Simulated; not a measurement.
# Sb (honeycomb bilayer): band gap by G0W0 on PBEsol, part 2 of 2

Aim: the quasiparticle gap of Sb (honeycomb bilayer), starting from PBEsol.

PBEsol, then G0W0 on it, plane waves, PAW. Known limits of the many-body steps: finite bands, screening cutoff and k mesh; no spin-orbit coupling in G0W0.

So far. Step 3 (The PBEsol band structure): Over mesh and path the gap is 0.707 eV, from k = Γ to k = (0.000, 0.333, 0.000). The least direct gap found is 1.236 eV, at k = (0.250, 0.000, 0.000).

## (4) One-shot GW

G0W0 replaces the xc potential by a self-energy built once from the orbitals of the start. Levels are corrected in the window of bands that the input names, at points of the mesh.

This step: G0W0 on PBEsol, plane waves, PAW; PAW set soft_1.

Contents of input.yaml:

```yaml
crystal:
  lattice:
    - [4.0103421423, 0.0, 0.0]
    - [-2.0051710711, 3.4730581731, 0.0]
    - [0.0, 0.0, 37.4]
  atoms:
    - { symbol: Sb, position: [0.3333333333, 0.6666666667, 0.4487071665] }
    - { symbol: Sb, position: [0.6666666667, 0.3333333333, 0.4047697972] }
    - { symbol: Sb, position: [0.6666666667, 0.3333333333, 0.5952302028] }
    - { symbol: Sb, position: [0.3333333333, 0.6666666667, 0.5512928335] }
  periodic: [true, true, false]
kpoints:
  mp_grid: { grid: [6, 6, 1] }
hamiltonian:
  xc: pbesol
  pseudopotentials: { kind: paw, paw: { folder: soft_1 }, xc_functional: pbe }
scf:
  occupations: { method: fixed }
  convergence: { dr2_threshold: 1.0e-10 }
gw:
  n_empty_bands: 768
  ecut_chi: 75.0
  qp_bands: [v2, c2]
  qp_kpoints: band_edges
  screening: { model: contour_deformation }
```

The run is started by

```console
> dft run input.yaml --threads 4 --pin off --max-ram 17510MiB --backend cpu --events-out ev --progress --plain --runs-dir out
```

Numbers of over 12 decimals in the logs are rounded to 6 here.

Log:

```text
[...]
Crystal: 4 atoms, lattice volume = 520.913 Å³
Basis set: ecut = 420 eV, 10229 PW (Γ)
Bands: 36, of which v1, the nominal top of the filled ones, is band 30 counted from 1 (29 counted from 0)
Symmetry: 12 space group operations
[...]
k-points: 7 of 36 (time reversal used)
[...]
SCF iter  11: F=-25631.863450 eV  HF=-25631.863450 eV  |F-HF|=6.91e-11  |Δ(HF+E_count)|=  2.58e-10  Δρ=4.59e-8  dr2=2.70e-11  ethr=1.00e-12  ⟨swp⟩=16.9  Hψ=1383  notcnv=0
SCF 1 converged in 11 iterations: F = -25631.863450 eV  dr2 = 2.70e-11
[...]
G₀W₀ screening: q 1/7
[... further progress lines ...]
SCF converged after 11 iterations
Free energy (F): -25631.863450 eV
[...]
Internal energy: -25631.863450 eV  (E = F + TS)
E sigma→0 (E₀):  -25631.863450 eV
Fermi energy:    -4.658082 eV
[...]
--- Band table (eV; the first three rows and the last of 7) ---
  k-point 0: bands = [... 26 lower, -4.7325, -4.7325, -4.6581, -4.6581, -3.0933, -2.6085, -1.9600, -1.9600, ... 2 higher]
  k-point 1: bands = [... 26 lower, -6.0810, -5.3447, -5.2711, -4.8380, -3.1263, -2.8015, -1.4909 (-1.4909°), -1.4345 (-1.4345°), ... 2 higher]
  k-point 2: bands = [... 26 lower, -6.1973, -6.1413, -6.0682, -5.3929, -3.9509, -3.2319, -2.0861, -1.3665, ... 2 higher]
  k-point 6: bands = [... 26 lower, -7.3253, -6.8898, -6.6991, -6.3364, -3.8608, -3.2821, -1.7859, -1.7308, ... 2 higher]
  ° read free of the cell's end (the report's vacuum.weakly_bound_levels)
--- G₀W₀: contour deformation, 7 samples at zero and on the imaginary axis and 1 off it, 36 q-points, 768 empty bands' worth ---
  eigenvalues of the whole cell's RPA ε∞ on this k-mesh (on a slab, of 1 + 4πα/V) = 1.2394, 5.9869, 5.9869; static W/v taken at q = 0 is 0.343602
  gw.qp_kpoints: band_edges: 6 of 7 stored k-points solved, in 1 pass; an edge of the gap read off the rows below is read off those points alone
    valence top: of the k-points left out ik 5 came nearest to being solved in a further pass, in band 30 (counted from 1, as in the quasiparticle table): it holds the edge there only if its correction is more favourable than any solved in that band by at least 1.135 eV; those differ by 0.090 eV
    conduction bottom: of the k-points left out ik 5 came nearest to being solved in a further pass, in band 31 (counted from 1, as in the quasiparticle table): it holds the edge there only if its correction is more favourable than any solved in that band by at least 0.655 eV; those differ by 0.243 eV
    ik  band        ε_KS         Σx   Σc(E_QP)       V_xc       Z   E_QP_lin       E_QP  E_QP is
     0    29     -4.6581   -14.9921     0.5285   -14.1632  0.7335    -4.9608    -4.9585  root
     0    30     -4.6581   -14.9921     0.5285   -14.1632  0.7335    -4.9608    -4.9585  root
     0    31     -3.0933    -9.3185    -3.4766   -13.2528  0.7488    -2.6292    -2.6356  root
     0    32     -2.6085    -9.5010    -3.7043   -13.6977  0.7391    -2.1087    -2.1162  root
     1    29     -5.2711   -14.7929     0.7463   -13.7173  0.7272    -5.6038    -5.6003  root
     1    30     -4.8380   -13.3968     0.6854   -12.3211  0.7259    -5.2327    -5.2282  root
     1    31     -3.1263    -8.5425    -3.3052   -12.1983  0.7346    -2.7722    -2.7758  root
     1    32     -2.8015    -8.5373    -3.4418   -12.3479  0.7304    -2.4277    -2.4328  root
     2    29     -6.0682   -14.8154     1.1249   -13.3199  0.7171    -6.4432    -6.4388  root
     2    30     -5.3929   -13.9896     0.7329   -12.9174  0.7214    -5.7368    -5.7322  root
     2    31     -3.9509    -7.6252    -2.9694   -10.8351  0.7448    -3.7091    -3.7105  root
     2    32     -3.2319    -8.0758    -3.1738   -11.5287  0.7347    -2.9502    -2.9528  root
     3    29     -6.3726   -14.8503     1.2734   -13.1921  0.7123    -6.7622    -6.7574  root
     3    30     -6.1803   -13.7205     1.1014   -12.2373  0.7041    -6.5673    -6.5620  root
     3    31     -3.4270    -8.0047    -3.2696   -11.5763  0.7423    -3.1220    -3.1249  root
     3    32     -3.0590    -6.8960    -3.1913   -10.2811  0.7342    -2.8641    -2.8652  root
     4    29     -5.9552   -13.5492     1.2210   -11.8936  0.7003    -6.3962    -6.3898  root
     4    30     -4.9422   -14.0818     0.6946   -13.0262  0.7250    -5.3070    -5.3032  root
     4    31     -2.9536    -7.8593    -3.2217   -11.3451  0.7340    -2.6871    -2.6895  root
     4    32     -2.2889    -7.9831    -3.4458   -11.7331  0.7220    -1.9810    -1.9848  root
     6    29     -6.6991   -14.4415     1.5382   -12.4992  0.6884    -7.1107    -7.1031  root
     6    30     -6.3364   -14.4058     1.1920   -12.8470  0.7078    -6.7076    -6.7032  root
     6    31     -3.8608    -6.8158    -3.0278   -10.0578  0.7397    -3.6454    -3.6466  root
     6    32     -3.2821    -7.2479    -3.2336   -10.7493  0.7285    -3.0122    -3.0143  root
```

It took 18 min on 4 threads of Arm Neoverse V2, shared host; peak memory 11 GiB; 69 min of CPU time.

Numbers from this step:

```
bands summed                                    : 798
plane waves in the screening matrix             : 755
q-points in the mesh                            : 36
G0W0 gap over the corrected points              : 1.248 eV
k of the valence top                            : 0, 0, 0
k of the conduction bottom                      : 0, 0.3333, 0
starting gap on the mesh                        : 0.7072 eV
Z at the valence top                            : 0.7335
Z at the conduction bottom                      : 0.7448
least direct G0W0 gap over the corrected points : 2.022 eV
```

Over 6 of 7 irreducible mesh points the G0W0 gap is 1.248 eV, from k = Γ to k = (0.000, 0.333, 0.000). The PBEsol gap of this run on the mesh is 0.707 eV. The two states that bound the G0W0 gap lie that far apart at the start, so the correction of the gap is 1.248 − 0.707 = +0.541 eV.

Labels follow the order of the start: v1 is the top filled band, c1 the lowest empty one; levels that stay degenerate share a row, the window can cut a multiplet, doubted levels are not marked in this list, bands outside the window were not corrected, and the list may be a part of the corrected levels. Levels before and after the correction, in eV, zero at the valence-band top of each column:

|  | conduction bottom | valence top |
| --- | --- | --- |
| Kohn-Sham | 0.71 | 0.00 |
| G0W0 | 1.25 | 0.00 |

|  | level | occupation | energy (eV) |
| --- | --- | --- | --- |
| Kohn-Sham | Γ v2-v1 | 2 | 0.000 |
| Kohn-Sham | Γ c1 | 0 | 1.565 |
| Kohn-Sham | Γ c2 | 0 | 2.050 |
| Kohn-Sham | (0 0.333 0) v2 | 2 | -1.410 |
| Kohn-Sham | (0 0.333 0) v1 | 2 | -0.735 |
| Kohn-Sham | (0 0.333 0) c1 | 0 | 0.707 |
| Kohn-Sham | (0 0.333 0) c2 | 0 | 1.426 |
| G0W0 | Γ v2-v1 | 2 | 0.000 |
| G0W0 | Γ c1 | 0 | 2.323 |
| G0W0 | Γ c2 | 0 | 2.842 |
| G0W0 | (0 0.333 0) v2 | 2 | -1.480 |
| G0W0 | (0 0.333 0) v1 | 2 | -0.774 |
| G0W0 | (0 0.333 0) c1 | 0 | 1.248 |
| G0W0 | (0 0.333 0) c2 | 0 | 2.006 |

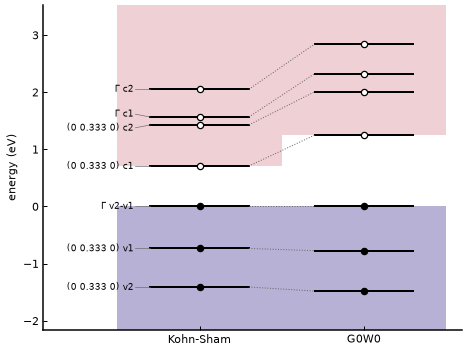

Levels before and after the correction. Shaded: valence and conduction bands. Filled marks are occupied levels, open marks empty ones.

The parts of the quasiparticle energy for the two states that bound the G0W0 gap, in eV on the run's own scale (QP = start + Σx + Σc − Vxc, with Σc at the quasiparticle energy):

| edge | k | band | start | Σx | Σc | Vxc | Z | QP |
| --- | --- | --- | --- | --- | --- | --- | --- | --- |
| valence top | Γ | 29 | −4.658 | −14.992 | 0.528 | −14.163 | 0.734 | −4.958 |
| conduction bottom | (0.000, 0.333, 0.000) | 31 | −3.951 | −7.625 | −2.969 | −10.835 | 0.745 | −3.711 |

## (5) Spin-orbit coupling in PBEsol

This run has two-component orbitals with spin-orbit coupling.

This step: DFT, PBEsol with spin-orbit coupling, plane waves, PAW; PAW set soft_1.

Contents of input.yaml:

```yaml
crystal:
  lattice:
    - [4.0103421423, 0.0, 0.0]
    - [-2.0051710711, 3.4730581731, 0.0]
    - [0.0, 0.0, 37.4]
  atoms:
    - { symbol: Sb, position: [0.3333333333, 0.6666666667, 0.4487071665] }
    - { symbol: Sb, position: [0.6666666667, 0.3333333333, 0.4047697972] }
    - { symbol: Sb, position: [0.6666666667, 0.3333333333, 0.5952302028] }
    - { symbol: Sb, position: [0.3333333333, 0.6666666667, 0.5512928335] }
  periodic: [true, true, false]
kpoints:
  mp_grid: { grid: [6, 6, 1] }
  band_path:
    path:
      - [0.0, 0.0, 0.0]
      - [0.5, 0.0, 0.0]
      - [0.3333333333, 0.3333333333, 0.0]
      - [0.0, 0.3333333333, 0.0]
      - [0.25, 0.0, 0.0]
    npoints: 1
hamiltonian:
  xc: pbesol
  pseudopotentials: { kind: paw_fr, paw: { folder: soft_1 }, xc_functional: pbe }
scf:
  occupations: { method: fermi_dirac, width: 0.02 }
  n_extra_bands: 10
magnetization:
  noncollinear: true
  spin_orbit: true
output:
  eigenvalues: true
  forces: true
  stress: true
```

Log:

```text
[...]
non-collinear run that drives no moment, with spin-orbit: no starting moment large enough to seed its density (crystal.atoms[].spin), no starting occupations that ask for one, no magnetisation constraint and no magnetic field, so the semilocal B_xc is pinned to zero
Crystal: 4 atoms, lattice volume = 520.913 Å³
Basis set: ecut = 420 eV, 10229 PW (Γ), exchange–correlation on 54×54×500 points (8 copies of the dense FFT grid, shifted against one another)
Bands: 70, of which v1, the nominal top of the filled ones, is band 60 counted from 1 (59 counted from 0)
Symmetry: 12 space group operations + 12 with time reversal
[...]
k-points: 7 of 36 (time reversal used)
Projection manifold: j_resolved (fully-relativistic pseudo-atomic orbitals)
[...]
SCF iter   1: F=—  HF=-25641.399950 eV  |F-HF|=—  |Δ(HF+E_count)|=         —  Δρ=9.37e-3  dr2=5.14e-1  dr2_m=0.00e0 (ungated)  ethr=8.45e-4  |M|=0.00e0 ∫|m|=0.00e0 μB  |m|>n=0.0e0 m-floor=0.0e0 τ_xc=0.0e0  β_m=0.30  ⟨swp⟩=2.1  Hψ=3690  notcnv=0
[...]
spin=Noncollinear: Resta preconditioning applied to the charge; magnetization (m_x, m_y, m_z) channels mix plain (no charge-response kernel on spin).
SCF iter   2: F=—  HF=-25641.338003 eV  |F-HF|=—  |Δ(HF+E_count)|=   6.19e-2  Δρ=6.73e-3  dr2=2.56e-1  dr2_m=0.00e0 (ungated)  ethr=8.45e-4  |M|=0.00e0 ∫|m|=0.00e0 μB  |m|>n=0.0e0 m-floor=0.0e0 τ_xc=0.0e0  β_m=0.65  ⟨swp⟩=2.0  Hψ=621  notcnv=0
[...]
SCF iter   8: F=-25641.287631 eV  HF=-25641.287631 eV  |F-HF|=5.87e-8  |Δ(HF+E_count)|=   2.22e-6  Δρ=3.81e-6  dr2=8.47e-8  dr2_m=0.00e0 (ungated)  ethr=1.67e-10  |M|=0.00e0 ∫|m|=0.00e0 μB  |m|>n=0.0e0 m-floor=0.0e0 τ_xc=0.0e0  ⟨swp⟩=8.1  Hψ=3076  notcnv=0
SCF 1 converged in 8 iterations: F = -25641.287631 eV  dr2 = 8.47e-8
[...]
SCF converged after 8 iterations
Magnetization: |M| = 0.0000 μB,  M = (+0.0000, +0.0000, +0.0000) μB
Absolute magnetization: 0.0000 μB (∫|m|)
  site 0: m = (+0.0000, +0.0000, +0.0000) μB, |m| = 0.0000 μB  (R = 1.17 Å)
  site 1: m = (+0.0000, +0.0000, +0.0000) μB, |m| = 0.0000 μB  (R = 1.17 Å)
  site 2: m = (+0.0000, +0.0000, +0.0000) μB, |m| = 0.0000 μB  (R = 1.17 Å)
  site 3: m = (+0.0000, +0.0000, +0.0000) μB, |m| = 0.0000 μB  (R = 1.17 Å)
Free energy (F): -25641.287631 eV
[...]
Internal energy: -25641.287629 eV  (E = F + TS)
E sigma→0 (E₀):  -25641.287630 eV
Entropy (-TS):   -0.000001 eV (-0.000 meV/atom)
Fermi energy:    -4.177557 eV
[...]
--- Forces (eV/Å), atoms counted from 1 ---
  atom   1  Sb     0.00000000    -0.00000000    -0.05515568
  atom   2  Sb    -0.00000000     0.00000000    -0.07948379
  atom   3  Sb    -0.00000000     0.00000000     0.07948379
  atom   4  Sb     0.00000000    -0.00000000     0.05515568
  max |Σ_I F_I| component: 2.78e-17 eV/Å
--- 2D stress c σ (N/m, compression-positive) ---
        1.303765       0.000000       0.000000
       -0.000000       1.303765       0.000000
        0.000000       0.000000       0.000000
  P = ½ c Tr σ = 1.3038 N/m
--- Band table (eV; the first three rows and the last of 7) ---
  k-point 0: bands = [... 56 lower, -4.4515, -4.4515, -4.3743, -4.3743, -3.1448, -3.1448, -2.7400, -2.7400, ... 6 higher]
  k-point 1: bands = [... 56 lower, -5.2259, -5.2259, -4.7559, -4.7559, -3.1543, -3.1543, -2.8341, -2.8341, ... 6 higher]
  k-point 2: bands = [... 56 lower, -5.9341, -5.9341, -5.3466, -5.3466, -3.9453, -3.9453, -3.2357, -3.2357, ... 6 higher]
  k-point 6: bands = [... 56 lower, -6.7966, -6.6181, -6.4462, -6.2433, -3.8706, -3.8432, -3.2955, -3.2769, ... 6 higher]
  ° read free of the cell's end (the report's vacuum.weakly_bound_levels)
```

The job ended after 27 s (4 threads; peak memory 2.5 GiB).

This step gave:

- gap: 0.4289 eV
- valence top at: Γ
- conduction bottom at: k = (0.000, 0.333, 0.000)
- least direct gap: 1.190 eV
- cell height: 37.40 Å
- thickness between outer atoms: 7.123 Å
- ionisation potential (top face): 4.374 eV
- electron affinity (top face): 3.945 eV

Over mesh and listed points the gap is 0.429 eV, from k = Γ to k = (0.000, 0.333, 0.000). The least direct gap found is 1.190 eV, at k = (0.250, 0.000, 0.000). PBEsol+SOC against PBEsol: 0.429 − 0.707 = −0.278 eV, with the same mesh, set of files (read in its fully relativistic form for the spin-orbit run) and cutoff, and both edges at the same k points. The spin-orbit run sees mesh and listed points alone, so its gap is an upper bound: the coupling can move an edge off these points, the more so as this crystal has no centre of inversion, and the change over the zone, its sign included where it is small, is not known.

## (6) Side by side

Each gap is the least one over the points named; times are wall times on shared hosts, not benchmarks. A G0W0 time includes the run's own self-consistent start. Runs with listed points see these and the mesh alone, so an edge that moves elsewhere is missed. Rows marked * are further runs, not shown as steps, whose inputs differ from the G0W0 step on the same start in the columns given; solver thresholds can differ too.

| level | mesh | files, cutoff | bands summed, screening | points | gap (eV) | valence top | conduction bottom | least direct gap (eV) | time |
| --- | --- | --- | --- | --- | --- | --- | --- | --- | --- |
| PBEsol | 6×6×1 | soft_1 PAW, 420 eV | - | mesh and path | 0.707 | Γ | (0.000, 0.333, 0.000) | 1.236 | 7.5 s |
| PBEsol+SOC | 6×6×1 | soft_1 PAW, 420 eV | - | mesh and listed points | 0.429 | Γ | (0.000, 0.333, 0.000) | 1.190 | 27 s |
| G0W0@PBEsol* | 6×6×1 | soft_1 PAW, 420 eV | 340, 41 eV | 6 of 7 irreducible mesh points | 1.078 | Γ | (0.000, 0.333, 0.000) | 1.922 | 2.8 min |
| G0W0@PBEsol | 6×6×1 | soft_1 PAW, 420 eV | 798, 75 eV | 6 of 7 irreducible mesh points | 1.248 | Γ | (0.000, 0.333, 0.000) | 2.022 | 18 min |

## (7) What came out

```json
{
  "PBEsol gap over mesh and path": "0.707 eV, from k = Γ to k = (0.000, 0.333, 0.000)",
  "G0W0@PBEsol gap over 6 of 7 irreducible mesh points": "1.248 eV, from k = Γ to k = (0.000, 0.333, 0.000)",
  "PBEsol+SOC gap over mesh and listed points": "0.429 eV",
  "GW settings": "6×6×1 mesh, 768 empty bands, screening to 75 eV, PAW set soft_1 files",
  "known limits": "finite bands, screening cutoff and k mesh; no spin-orbit coupling in G0W0"
}
```

**Reading.** Over 6 of 7 irreducible mesh points the G0W0 gap is 1.248 eV, from k = Γ to k = (0.000, 0.333, 0.000). The PBEsol gap of this run on the mesh is 0.707 eV. The two states that bound the G0W0 gap lie that far apart at the start, so the correction of the gap is 1.248 − 0.707 = +0.541 eV. The valence state moves by −4.958 − (−4.658) = −0.300 eV and the conduction state by −3.711 − (−3.951) = +0.240 eV, on the run's own scale; with 340 bands the edge states move by +0.063 and +0.434 eV, so the split between the edges depends on the bands and cutoff. Both edges that PBEsol shows over mesh and path lie at k points where levels were corrected. Levels at other points were not corrected, so a lower G0W0 gap elsewhere in the zone is not ruled out. From 340 bands and 41 eV to 798 bands and 75 eV the gap moves by 1.248 − 1.078 = +0.170 eV; bands and screening cutoff rise together, so their parts are not told apart. Two runs can't test a law of convergence, so the limit is not known. PBEsol+SOC against PBEsol: 0.429 − 0.707 = −0.278 eV, with the same mesh, set of files (read in its fully relativistic form for the spin-orbit run) and cutoff, and both edges at the same k points. The spin-orbit run sees mesh and listed points alone, so its gap is an upper bound: the coupling can move an edge off these points, the more so as this crystal has no centre of inversion, and the change over the zone, its sign included where it is small, is not known. What spin-orbit coupling does to the G0W0 levels was not computed, so no sum with the G0W0 gap is formed. The G0W0 runs are scalar-relativistic. No pair of G0W0 runs that differ in the mesh alone is shown (6×6×1 is a supercell whose nearest images lie 24 Å apart), so the error from the mesh is not known here. G0W0 is shown with one set of atomic data (soft_1 PAW), so the error from the files is not known here.

[Paths, hosts, dates, memory and timing lines, banners, echoed tables and standing remarks are left out of the program output.]

[Logs are printed without paths, hosts, clocks, repeated set-up lines and the standing remarks that a program may print on its own settings, such as how far it seeks lower states.]

[Runs of the session that timed out or met a known fault of the program may be left out.]

[Cells called generated may have been cut or substituted from an entry of the Crystallography Open Database or the Materials Project.]

[Hosts, paths, dates, database ids (printed as entryN), source tags and the programs' standing remarks are cut or masked in the printed files.]
